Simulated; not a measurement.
# Ca2Si3: one candidate structure, part 2 of 3

Where does Ca2Si3 go from the start given, A-type sesquioxide type (P-3m1, No. 164)?

DFT PBE, scalar-relativistic, plane waves, PAW. The steps go on from the part before.

## 3. A loose first relaxation

Input file input.yaml:

```yaml
crystal:
  lattice:
    - [4.1863487332, 0.0, 0.0]
    - [-2.0931743666, 3.625484352, 0.0]
    - [0.0, 0.0, 6.5132786128]
  atoms:
    - { symbol: Ca, position: [0.3333333333, 0.6666666667, 0.245] }
    - { symbol: Ca, position: [0.6666666667, 0.3333333333, 0.755] }
    - { symbol: Si, position: [0.0, 0.0, 0.0] }
    - { symbol: Si, position: [0.3333333333, 0.6666666667, 0.645] }
    - { symbol: Si, position: [0.6666666667, 0.3333333333, 0.355] }
basis:
  ecutwfc: 420
kpoints:
  mp_grid: { grid: [6, 6, 4] }
hamiltonian:
  xc: pbe
scf:
  occupations: { method: gaussian, width: 0.1 }
  lower_state_search: "off"
output:
  forces: true
  stress: true
  eigenvalues: true
relax:
  adjacent_minimum: "off"
  f_tol: 0.04
  max_steps: 70
  cell: { stress_tol: 0.4 }
```

The run is started by

```
> dft run input.yaml --threads 1 --pin off --max-ram 2560MiB --backend cpu --events-out ev --progress --plain --runs-dir out
```

Standard output:

```text
Warning: RAYON_NUM_THREADS=1 ignored (pool sized by the plan → 1); use --threads N
Engine: dft, aarch64-unknown-linux-gnu
Pseudopotentials: kind: paw
Pseudopotential: Ca, paw, valence charge 10, recommended cutoff 420 eV (normal), Ca.paw
Pseudopotential: Si, paw, valence charge 4, recommended cutoff 420 eV (normal), Si.paw
Functional definition: PBE
  parameter kappa = 0.804
  parameter beta = 0.06672455060314922
  exchange = pbe_x(kappa = kappa, mu = beta*pi^2/3)
  correlation = pbe_c(beta = beta)
Crystal: 5 atoms, lattice volume = 98.856 Å³
Basis set: ecut = 420 eV, 1911 PW (Γ), exchange–correlation on 60×60×90 points (8 copies of the dense FFT grid, shifted against one another)
Bands: 21, of which v1, the nominal top of the filled ones, is band 16 counted from 1 (15 counted from 0)
Symmetry: 12 space group operations
Space group: P-3m1 (ITA 164), of the structure as read, at distance tolerance 4.6e-5 Å
k-points: 24 of 144
Non-local potential: Ca, projectors of the file, l = 0: 3, l = 1: 2, l = 2: 2
Non-local potential: Si, projectors of the file, l = 0: 2, l = 1: 2, l = 2: 2
PAW form: soft (Blöchl's): semilocal exchange-correlation on the pseudo side does not see the compensation charge
PAW one-centre angular grid: Ca, 110 points (default); XC on 64 Gauss nodes
PAW one-centre angular grid: Si, 110 points (default); XC on 64 Gauss nodes
Initial density: superposition of atomic densities (neutral atoms: chi_scale 0, normalization atom), corrected by the library's trained network
Initial wavefunctions: pseudopotential atomic-orbital guess
Functional: x = pbe(κ = 0.804, μ = 0.2195149727645171), c = pbe(β = 0.06672455060314922)
SCF iter   1: F=—  HF=-5537.267946 eV  |F-HF|=—  |Δ(HF+E_count)|=         —  Δρ=3.14e-3  dr2=2.49e-2  ethr=1.77e-3  ⟨swp⟩=7.2  Hψ=2835  notcnv=0
preconditioner: auto → Kerker (q_TF=auto, 2.261 Å⁻¹)  [metal: Δε(μ)=0.073 eV  Ē_g=5.598 eV  σ=0.100 eV  W_gap=0.40  n_scr=22 (ndim 8)  ℏωp=14.9 eV  f_vac=0.000  D(μ)=3.30/eV (n_scr^D=22)]
SCF iter   2: F=—  HF=-5537.265632 eV  |F-HF|=—  |Δ(HF+E_count)|=   2.31e-3  Δρ=1.73e-3  dr2=5.14e-3  ethr=7.78e-5  ⟨swp⟩=1.2  Hψ=709  notcnv=0
SCF iter   3: F=—  HF=-5537.264808 eV  |F-HF|=—  |Δ(HF+E_count)|=   8.24e-4  Δρ=4.70e-4  dr2=3.95e-4  ethr=1.61e-5  ⟨swp⟩=2.4  Hψ=646  notcnv=0
SCF iter   4: F=—  HF=-5537.264753 eV  |F-HF|=—  |Δ(HF+E_count)|=   5.47e-5  Δρ=1.21e-4  dr2=2.81e-5  ethr=1.23e-6  ⟨swp⟩=2.6  Hψ=706  notcnv=0
SCF iter   5: F=—  HF=-5537.264735 eV  |F-HF|=—  |Δ(HF+E_count)|=   1.84e-5  Δρ=3.86e-5  dr2=2.99e-6  ethr=8.80e-8  ⟨swp⟩=2.4  Hψ=689  notcnv=0
SCF iter   6: F=—  HF=-5537.264736 eV  |F-HF|=—  |Δ(HF+E_count)|=   1.14e-6  Δρ=1.22e-5  dr2=4.04e-7  ethr=9.34e-9  ⟨swp⟩=2.4  Hψ=755  notcnv=0
SCF iter   7: F=-5537.264736 eV  HF=-5537.264736 eV  |F-HF|=1.34e-8  |Δ(HF+E_count)|=   1.14e-7  Δρ=3.20e-6  dr2=3.02e-8  ethr=3.13e-10  ⟨swp⟩=6.8  Hψ=2199  notcnv=0
SCF 1 converged in 7 iterations: F = -5537.264736 eV  dr2 = 3.02e-8
relax step   1: F+E_penalty+E_count = -5537.26473621 eV  Δ(F+E_penalty+E_count) = +0.000e0 eV  max|allowed force component| = 2.732e0 eV/Å  Δτ_max = 0.0000 Å  P = +17.228 GPa  Ω = 98.856 Å³  (7 SCF iters, dr2 threshold 1.00e-7 eV, accepted)
Crystal: 5 atoms, lattice volume = 107.857 Å³
Basis set: ecut = 420 eV, 2103 PW (Γ), exchange–correlation on 60×60×90 points (8 copies of the dense FFT grid, shifted against one another)
Initial density: handed on by an earlier stage of this run
Initial wavefunctions: those handed on with the density
SCF iter   1: F=—  HF=-5539.312837 eV  |F-HF|=—  |Δ(HF+E_count)|=         —  Δρ=1.66e-2  dr2=1.64e0  ethr=3.10e-3  ⟨swp⟩=8.2  Hψ=2909  notcnv=0
preconditioner: auto → Kerker (q_TF=auto, 2.228 Å⁻¹)  [metal: Δε(μ)=0.046 eV  Ē_g=5.491 eV  σ=0.100 eV  W_gap=0.25  n_scr=22 (ndim 8)  ℏωp=14.3 eV  f_vac=0.001  D(μ)=4.18/eV (n_scr^D=34)]
SCF iter   2: F=—  HF=-5539.103929 eV  |F-HF|=—  |Δ(HF+E_count)|=   2.09e-1  Δρ=7.81e-3  dr2=3.75e-1  ethr=3.10e-3  ⟨swp⟩=1.9  Hψ=736  notcnv=0  defer=6
SCF iter   3: F=—  HF=-5539.039192 eV  |F-HF|=—  |Δ(HF+E_count)|=   6.47e-2  Δρ=1.90e-3  dr2=1.57e-2  ethr=1.17e-3  ⟨swp⟩=2.2  Hψ=665  notcnv=0  defer=11
SCF iter   4: F=—  HF=-5539.034607 eV  |F-HF|=—  |Δ(HF+E_count)|=   4.59e-3  Δρ=5.24e-4  dr2=6.73e-4  ethr=4.89e-5  ⟨swp⟩=2.1  Hψ=714  notcnv=0  defer=11
SCF iter   5: F=—  HF=-5539.034527 eV  |F-HF|=—  |Δ(HF+E_count)|=   8.00e-5  Δρ=1.68e-4  dr2=4.11e-5  ethr=2.10e-6  ⟨swp⟩=2.1  Hψ=678  notcnv=0  defer=11
SCF iter   6: F=—  HF=-5539.034546 eV  |F-HF|=—  |Δ(HF+E_count)|=   1.93e-5  Δρ=4.65e-5  dr2=5.50e-6  ethr=1.28e-7  ⟨swp⟩=2.2  Hψ=810  notcnv=0  defer=11
SCF iter   7: F=—  HF=-5539.034548 eV  |F-HF|=—  |Δ(HF+E_count)|=   1.68e-6  Δρ=1.63e-5  dr2=8.40e-7  ethr=1.72e-8  ⟨swp⟩=2.5  Hψ=764  notcnv=0  defer=11
SCF iter   8: F=-5539.034548 eV  HF=-5539.034548 eV  |F-HF|=1.35e-8  |Δ(HF+E_count)|=   3.71e-7  Δρ=5.01e-6  dr2=4.50e-8  ethr=1.56e-9  ⟨swp⟩=7.2  Hψ=2275  notcnv=0
SCF 2 converged in 8 iterations: F = -5539.034548 eV  dr2 = 4.50e-8
relax step   2: F+E_penalty+E_count = -5539.03454842 eV  Δ(F+E_penalty+E_count) = -1.770e0 eV  max|allowed force component| = 1.468e0 eV/Å  Δτ_max = 0.1689 Å  P = +8.114 GPa  Ω = 107.857 Å³  energy of the carried Pulay correction = -8.108e-4 eV  (8 SCF iters, dr2 threshold 5.00e-7 eV, accepted)
Crystal: 5 atoms, lattice volume = 115.122 Å³
Basis set: ecut = 420 eV, 2247 PW (Γ), exchange–correlation on 60×60×90 points (8 copies of the dense FFT grid, shifted against one another)
SCF iter   1: F=—  HF=-5540.108553 eV  |F-HF|=—  |Δ(HF+E_count)|=         —  Δρ=1.40e-2  dr2=1.05e0  ethr=3.10e-3  ⟨swp⟩=8.3  Hψ=3043  notcnv=0
preconditioner: auto → Kerker (q_TF=auto, 2.204 Å⁻¹)  [metal: Δε(μ)=0.065 eV  Ē_g=5.376 eV  σ=0.100 eV  W_gap=0.33  n_scr=22 (ndim 8)  ℏωp=13.8 eV  f_vac=0.003  D(μ)=4.37/eV (n_scr^D=34)]
SCF iter   2: F=—  HF=-5539.965099 eV  |F-HF|=—  |Δ(HF+E_count)|=   1.43e-1  Δρ=7.05e-3  dr2=2.66e-1  ethr=3.10e-3  ⟨swp⟩=1.0  Hψ=698  notcnv=0  defer=1
SCF iter   3: F=—  HF=-5539.915127 eV  |F-HF|=—  |Δ(HF+E_count)|=   5.00e-2  Δρ=1.53e-3  dr2=1.02e-2  ethr=8.30e-4  ⟨swp⟩=2.4  Hψ=708  notcnv=0  defer=12
SCF iter   4: F=—  HF=-5539.912186 eV  |F-HF|=—  |Δ(HF+E_count)|=   2.94e-3  Δρ=4.26e-4  dr2=4.66e-4  ethr=3.19e-5  ⟨swp⟩=2.2  Hψ=709  notcnv=0  defer=12
SCF iter   5: F=—  HF=-5539.912153 eV  |F-HF|=—  |Δ(HF+E_count)|=   3.29e-5  Δρ=1.42e-4  dr2=3.60e-5  ethr=1.45e-6  ⟨swp⟩=2.4  Hψ=743  notcnv=0  defer=12
SCF iter   6: F=—  HF=-5539.912157 eV  |F-HF|=—  |Δ(HF+E_count)|=   4.49e-6  Δρ=4.03e-5  dr2=4.86e-6  ethr=1.12e-7  ⟨swp⟩=2.7  Hψ=848  notcnv=0  defer=12
SCF iter   7: F=—  HF=-5539.912159 eV  |F-HF|=—  |Δ(HF+E_count)|=   1.76e-6  Δρ=1.54e-5  dr2=7.00e-7  ethr=1.52e-8  ⟨swp⟩=2.6  Hψ=767  notcnv=0  defer=12
SCF iter   8: F=-5539.912160 eV  HF=-5539.912159 eV  |F-HF|=1.87e-8  |Δ(HF+E_count)|=   4.92e-7  Δρ=5.05e-6  dr2=4.06e-8  ethr=1.56e-9  ⟨swp⟩=7.8  Hψ=2413  notcnv=0
SCF 3 converged in 8 iterations: F = -5539.912160 eV  dr2 = 4.06e-8
relax step   3: F+E_penalty+E_count = -5539.91215951 eV  Δ(F+E_penalty+E_count) = -8.776e-1 eV  max|allowed force component| = 5.345e-1 eV/Å  Δτ_max = 0.1953 Å  P = +2.725 GPa  Ω = 115.122 Å³  energy of the carried Pulay correction = -1.416e-3 eV  (8 SCF iters, dr2 threshold 5.00e-7 eV, accepted)
Crystal: 5 atoms, lattice volume = 121.124 Å³
Basis set: ecut = 420 eV, 2337 PW (Γ), exchange–correlation on 60×60×90 points (8 copies of the dense FFT grid, shifted against one another)
iter 1 solved again at ethr=3.50e-4 eV; its pass at ethr=3.10e-3 eV (dr2=1.12e-1 eV) is discarded
SCF iter   1: F=—  HF=-5540.124803 eV  |F-HF|=—  |Δ(HF+E_count)|=         —  Δρ=6.66e-3  dr2=1.14e-1  ethr=3.50e-4  ⟨swp⟩=1.0  Hψ=3594  notcnv=0
preconditioner: auto → Kerker (q_TF=auto, 2.185 Å⁻¹)  [metal: Δε(μ)=0.047 eV  Ē_g=5.267 eV  σ=0.100 eV  W_gap=0.26  n_scr=22 (ndim 8)  ℏωp=13.5 eV  f_vac=0.005  D(μ)=4.29/eV (n_scr^D=22)]
SCF iter   2: F=—  HF=-5540.107352 eV  |F-HF|=—  |Δ(HF+E_count)|=   1.75e-2  Δρ=3.84e-3  dr2=3.60e-2  ethr=3.50e-4  ⟨swp⟩=1.0  Hψ=504  notcnv=0
SCF iter   3: F=—  HF=-5540.098812 eV  |F-HF|=—  |Δ(HF+E_count)|=   8.54e-3  Δρ=6.82e-4  dr2=1.58e-3  ethr=1.13e-4  ⟨swp⟩=2.4  Hψ=717  notcnv=0
SCF iter   4: F=—  HF=-5540.098446 eV  |F-HF|=—  |Δ(HF+E_count)|=   3.66e-4  Δρ=2.53e-4  dr2=7.74e-5  ethr=4.94e-6  ⟨swp⟩=2.0  Hψ=821  notcnv=0
SCF iter   5: F=—  HF=-5540.098514 eV  |F-HF|=—  |Δ(HF+E_count)|=   6.81e-5  Δρ=5.37e-5  dr2=4.12e-6  ethr=2.42e-7  ⟨swp⟩=2.5  Hψ=781  notcnv=0
SCF iter   6: F=-5540.098517 eV  HF=-5540.098517 eV  |F-HF|=4.51e-8  |Δ(HF+E_count)|=   2.37e-6  Δρ=1.10e-5  dr2=2.24e-7  ethr=1.56e-9  ⟨swp⟩=7.4  Hψ=2689  notcnv=0
SCF 4 converged in 6 iterations: F = -5540.098517 eV  dr2 = 2.24e-7
relax step   4: F+E_penalty+E_count = -5540.09851681 eV  Δ(F+E_penalty+E_count) = -1.864e-1 eV  max|allowed force component| = 1.979e-1 eV/Å  Δτ_max = 0.1275 Å  P = -0.200 GPa  Ω = 121.124 Å³  energy of the carried Pulay correction = -1.886e-3 eV  (6 SCF iters, dr2 threshold 5.00e-7 eV, accepted)
Crystal: 5 atoms, lattice volume = 120.629 Å³
Basis set: ecut = 420 eV, 2331 PW (Γ), exchange–correlation on 60×60×90 points (8 copies of the dense FFT grid, shifted against one another)
iter 1 solved again at ethr=8.69e-6 eV; its pass at ethr=3.10e-3 eV (dr2=2.78e-3 eV) is discarded
SCF iter   1: F=—  HF=-5540.106382 eV  |F-HF|=—  |Δ(HF+E_count)|=         —  Δρ=7.31e-4  dr2=3.05e-3  ethr=8.69e-6  ⟨swp⟩=2.0  Hψ=3028  notcnv=0
preconditioner: auto → Kerker (q_TF=auto, 2.187 Å⁻¹)  [metal: Δε(μ)=0.063 eV  Ē_g=5.267 eV  σ=0.100 eV  W_gap=0.34  n_scr=22 (ndim 8)  ℏωp=13.5 eV  f_vac=0.002  D(μ)=4.01/eV (n_scr^D=22)]
SCF iter   2: F=—  HF=-5540.105957 eV  |F-HF|=—  |Δ(HF+E_count)|=   4.25e-4  Δρ=3.92e-4  dr2=8.01e-4  ethr=8.69e-6  ⟨swp⟩=1.1  Hψ=506  notcnv=0
SCF iter   3: F=—  HF=-5540.105762 eV  |F-HF|=—  |Δ(HF+E_count)|=   1.96e-4  Δρ=1.09e-4  dr2=6.92e-5  ethr=2.50e-6  ⟨swp⟩=1.8  Hψ=556  notcnv=0
SCF iter   4: F=—  HF=-5540.105789 eV  |F-HF|=—  |Δ(HF+E_count)|=   2.73e-5  Δρ=4.04e-5  dr2=3.85e-6  ethr=2.16e-7  ⟨swp⟩=2.0  Hψ=825  notcnv=0
SCF iter   5: F=-5540.105788 eV  HF=-5540.105788 eV  |F-HF|=2.36e-8  |Δ(HF+E_count)|=   5.34e-7  Δρ=1.36e-5  dr2=4.67e-7  ethr=1.56e-9  ⟨swp⟩=7.0  Hψ=2600  notcnv=0
SCF 5 converged in 5 iterations: F = -5540.105788 eV  dr2 = 4.67e-7
relax step   5: F+E_penalty+E_count = -5540.10578840 eV  Δ(F+E_penalty+E_count) = -7.272e-3 eV  max|allowed force component| = 5.461e-2 eV/Å  Δτ_max = 0.0151 Å  P = -0.056 GPa  Ω = 120.629 Å³  energy of the carried Pulay correction = -1.848e-3 eV  (5 SCF iters, dr2 threshold 5.00e-7 eV, accepted)
Crystal: 5 atoms, lattice volume = 120.230 Å³
iter 1 solved again at ethr=5.22e-6 eV; its pass at ethr=3.10e-3 eV (dr2=1.67e-3 eV) is discarded
SCF iter   1: F=—  HF=-5540.107145 eV  |F-HF|=—  |Δ(HF+E_count)|=         —  Δρ=7.29e-4  dr2=1.79e-3  ethr=5.22e-6  ⟨swp⟩=2.1  Hψ=3024  notcnv=0
preconditioner: auto → Kerker (q_TF=auto, 2.188 Å⁻¹)  [metal: Δε(μ)=0.026 eV  Ē_g=5.276 eV  σ=0.100 eV  W_gap=0.15  n_scr=22 (ndim 8)  ℏωp=13.5 eV  f_vac=0.002  D(μ)=4.04/eV (n_scr^D=22)]
SCF iter   2: F=—  HF=-5540.106897 eV  |F-HF|=—  |Δ(HF+E_count)|=   2.48e-4  Δρ=3.55e-4  dr2=2.96e-4  ethr=5.22e-6  ⟨swp⟩=1.8  Hψ=539  notcnv=0
SCF iter   3: F=—  HF=-5540.106852 eV  |F-HF|=—  |Δ(HF+E_count)|=   4.47e-5  Δρ=9.55e-5  dr2=1.29e-5  ethr=9.24e-7  ⟨swp⟩=1.8  Hψ=539  notcnv=0
SCF iter   4: F=—  HF=-5540.106889 eV  |F-HF|=—  |Δ(HF+E_count)|=   3.71e-5  Δρ=1.98e-5  dr2=1.14e-6  ethr=4.04e-8  ⟨swp⟩=2.8  Hψ=849  notcnv=0
SCF iter   5: F=—  HF=-5540.106889 eV  |F-HF|=—  |Δ(HF+E_count)|=   1.15e-7  Δρ=6.65e-6  dr2=2.10e-7  ethr=5.82e-10  ⟨swp⟩=5.5  Hψ=2396  notcnv=0
SCF iter   6: F=-5540.106889 eV  HF=-5540.106889 eV  |F-HF|=2.25e-9  |Δ(HF+E_count)|=  6.09e-11  Δρ=2.12e-6  dr2=1.25e-8  ethr=5.82e-10  ⟨swp⟩=4.0  Hψ=1691  notcnv=0
SCF 6 converged in 6 iterations: F = -5540.106889 eV  dr2 = 1.25e-8
relax step   6: F+E_penalty+E_count = -5540.10688917 eV  Δ(F+E_penalty+E_count) = -1.101e-3 eV  max|allowed force component| = 1.908e-2 eV/Å  Δτ_max = 0.0199 Å  P = +0.073 GPa  Ω = 120.230 Å³  energy of the carried Pulay correction = -1.817e-3 eV  (6 SCF iters, dr2 threshold 1.86e-7 eV, accepted)
Basis set: ecut = 420 eV, 2331 PW (Γ), exchange–correlation on 64×64×90 points (8 copies of the dense FFT grid, shifted against one another)
Initial wavefunctions: pseudopotential atomic-orbital guess (no wavefunctions were taken with the density)
iter 1 solved again at ethr=3.13e-7 eV; its pass at ethr=3.10e-3 eV (dr2=1.00e-4 eV) is discarded
SCF iter   1: F=—  HF=-5540.119647 eV  |F-HF|=—  |Δ(HF+E_count)|=         —  Δρ=2.55e-4  dr2=9.84e-6  ethr=3.13e-7  ⟨swp⟩=3.3  Hψ=4300  notcnv=0
preconditioner: auto → Kerker (q_TF=auto, 2.188 Å⁻¹)  [metal: Δε(μ)=0.025 eV  Ē_g=5.277 eV  σ=0.100 eV  W_gap=0.14  n_scr=22 (ndim 8)  ℏωp=13.5 eV  f_vac=0.002  D(μ)=4.03/eV (n_scr^D=22)]
SCF iter   2: F=—  HF=-5540.119734 eV  |F-HF|=—  |Δ(HF+E_count)|=   8.76e-5  Δρ=1.35e-4  dr2=2.79e-6  ethr=3.08e-8  ⟨swp⟩=2.2  Hψ=751  notcnv=0
SCF iter   3: F=—  HF=-5540.119768 eV  |F-HF|=—  |Δ(HF+E_count)|=   3.41e-5  Δρ=8.44e-6  dr2=3.93e-8  ethr=8.71e-9  ⟨swp⟩=2.0  Hψ=894  notcnv=0
SCF iter   4: F=—  HF=-5540.119768 eV  |F-HF|=—  |Δ(HF+E_count)|=   1.13e-7  Δρ=1.37e-6  dr2=4.19e-9  ethr=1.00e-11  ⟨swp⟩=6.7  Hψ=2489  notcnv=0
SCF iter   5: F=-5540.119768 eV  HF=-5540.119768 eV  |F-HF|=3.09e-10  |Δ(HF+E_count)|=   1.92e-9  Δρ=4.69e-7  dr2=9.14e-10  ethr=1.00e-11  ⟨swp⟩=4.0  Hψ=1569  notcnv=0
SCF 7 converged in 5 iterations: F = -5540.119768 eV  dr2 = 9.14e-10
relax step   7: F+E_penalty+E_count = -5540.11976827 eV  Δ(F+E_penalty+E_count) = -1.288e-2 eV  max|allowed force component| = 1.942e-2 eV/Å  Δτ_max = 0.0000 Å  P = +0.207 GPa  Ω = 120.230 Å³  stress off target by 2.53e-1 GPa  SCF on the basis re-selected at this cell (its energy is not comparable with the rows above)  (5 SCF iters)
basis re-selected at this cell: Δ(F+E_penalty+E_count) = -1.288e-2 eV, ΔP = +0.133 GPa vs the last step (what re-selecting the basis moved, of the pressure what is left beyond the Pulay correction that the steps carried, after the strain that the cell walked since its last selection, with what the two solves' SCF thresholds leave and, on support functions, any second-order correction that the steps lacked; it is no measure of the basis error at this ecutwfc). The dense FFT grid was sized anew with the basis: this SCF ran on 32×32×45 points, the steps before it on 30×30×45, so part of this shift can come from that change (see relax.cell in the input reference). This SCF's stress stands 2.53e-1 GPa from its target on what of the cell is left free (relax.cell.stress_tol is 4.00e-1 GPa) and its largest allowed force component is 1.94e-2 eV/Å (relax.f_tol is 4.00e-2 eV/Å): within both
SCF converged after 5 iterations
Free energy (F): -5540.119768 eV
Harris-Foulkes:  -5540.119768 eV  (|F-HF|=3.09e-10)
Internal energy: -5540.099620 eV  (E = F + TS)
E sigma→0 (E₀):  -5540.109694 eV
Entropy (-TS):   -0.020148 eV (-4.030 meV/atom)
Fermi energy:    6.337744 eV
--- Per-component energies (eV) ---
  E_band       = -269.349426
  E_kinetic    = 671.751216
  E_local      = -1776.640902  (includes V_loc(G=0)·N_el)
  E_nonlocal   = 205.453984
  E_hartree    = 622.283587
  E_xc         = -437.940348
  E_vxc        = -479.642976  (∫ρ·V_xc dr)
  E_paw        = -3253.248355  (= ΣΔE_a)
  E_vpaw       = -134.837302  (= ΣTr[D̂ρ^β])
  E_aug_tail   = 0.000009  (compensation charges beyond the density's cutoff)
  E_ewald      = -1571.758810
  E_smearing   = -0.020148  (= −TS)
  E_closure    = 0.000000  (closes the sum)
  Σ components = -5540.119768   (vs F -5540.119768, Δ=0.00e0)
--- Forces (eV/Å), atoms counted from 1 ---
  atom   1  Ca     0.00000000     0.00000000     0.01942353
  atom   2  Ca    -0.00000000    -0.00000000    -0.01942353
  atom   3  Si    -0.00000000     0.00000000     0.00000000
  atom   4  Si    -0.00000000    -0.00000000     0.01262782
  atom   5  Si     0.00000000     0.00000000    -0.01262782
  max |Σ_I F_I| component: 3.47e-18 eV/Å
--- Stress (GPa, compression-positive) ---
        0.252581       0.000000      -0.000000
        0.000000       0.252581      -0.000000
       -0.000000      -0.000000       0.114339
  P = ⅓ Tr σ = 0.2065 GPa (2.065 kbar)
--- Band table (eV; the first three rows and the last of 24) ---
  k-point 0: bands = ["-33.8433", "-33.8037", "-15.0060", "-14.9636", "-14.9636", "-14.8690", "-14.8614", "-14.8614", "-2.5586", "0.1799", "0.4807", "4.8521", "4.8521", "5.4689", "5.4689", "6.0225", "6.2662", "8.2256", "8.2256", "8.6903", "8.8047"]
  k-point 1: bands = ["-33.8430", "-33.8039", "-14.9993", "-14.9625", "-14.9625", "-14.8782", "-14.8624", "-14.8624", "-2.3261", "-0.7390", "1.4378", "4.6443", "4.6443", "5.1769", "5.8740", "5.8740", "6.4224", "7.4648", "7.4648", "8.2267", "9.4720"]
  k-point 2: bands = ["-33.8428", "-33.8042", "-14.9915", "-14.9615", "-14.9615", "-14.8885", "-14.8634", "-14.8634", "-1.7666", "-1.5744", "2.1423", "4.3284", "4.5159", "4.5159", "6.5171", "6.5171", "6.6516", "6.6902", "6.6902", "7.6564", "9.6728"]
  k-point 23: bands = ["-33.8226", "-33.8226", "-15.0231", "-15.0231", "-15.0145", "-14.8479", "-14.8425", "-14.8425", "-0.3629", "-0.3629", "-0.3178", "3.3006", "3.3006", "3.4907", "6.4471", "6.4471", "7.1783", "7.9910", "7.9982", "7.9982", "9.2155"]
--- Relaxed structure (6 steps of the walk, 6 accepted, 1 SCFs on fresh bases) ---
  F+E_penalty+E_count = -5540.11976827 eV   max|allowed force component| = 1.942e-2 eV/Å   (the final SCF, on the basis selected at the relaxed cell)
  cell:  # Å, volume = 120.2304 Å³
    - [4.773049203856306, 4.649906887894065e-34, 1.918086591256301e-33]
    - [-2.386524601928153, 4.133581864052651, 2.8665473200129232e-33]
    - [-5.064149861936856e-33, 3.617249901383456e-34, 6.093850635213586]
  atoms:
    - { symbol: Ca, position: [0.3333333333333333, 0.6666666666666666, 0.16904064273478572] }
    - { symbol: Ca, position: [0.6666666666666666, 0.3333333333333333, 0.8309593572652144] }
    - { symbol: Si, position: [-4.79621186015605e-34, 2.833173549439048e-35, -8.256429818555392e-19] }
    - { symbol: Si, position: [0.3333333333333333, 0.6666666666666666, 0.6370271104314819] }
    - { symbol: Si, position: [0.6666666666666666, 0.3333333333333333, 0.36297288956851836] }
```

Wall time 30 s (1 thread of Arm Neoverse V1, shared host); peak memory 0.37 GiB.

The steps of the relaxation:

```csv
step,E - E(step 1) (eV/cell),largest force component (eV/Å),pressure (GPa),volume (Å³)
1,0.0000,2.7324,17.23,98.86
2,-1.7698,1.4679,8.11,107.86
3,-2.6474,0.5345,2.73,115.12
4,-2.8338,0.1979,-0.20,121.12
5,-2.8411,0.0546,-0.06,120.63
6,-2.8422,0.0191,0.07,120.23
7,-2.8550,0.0194,0.21,120.23
```

Step 1 is the start. Step 7 repeats the geometry before it on a plane-wave basis chosen anew for that cell, so its energy need not be comparable with the rows above.

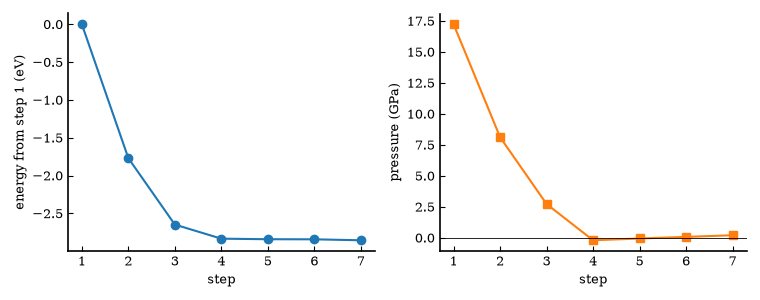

Energy and pressure along the relaxation.

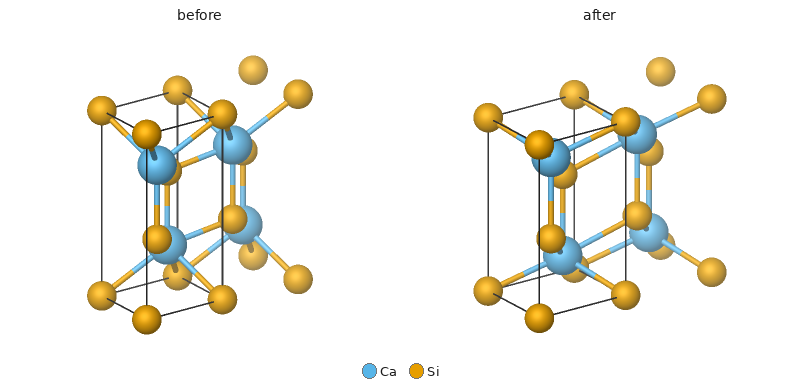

Before and after, at one scale.

|  | before | after | change |
| --- | --- | --- | --- |
| a (Å) | 4.186 | 4.773 | +14.0 % |
| b (Å) | 4.186 | 4.773 | +14.0 % |
| c (Å) | 6.513 | 6.094 | -6.4 % |
| volume (Å³/atom) | 19.77 | 24.05 | +21.6 % |
| shortest distance (Å) | 2.521 | 2.852 | +13.1 % |
| space group (0.01 Å) | P-3m1 | P-3m1 | same |

Forces and stress were held to the start's 12 operations: a distortion of lower symmetry was not tested.

(Part 2 of 3 ends here.)
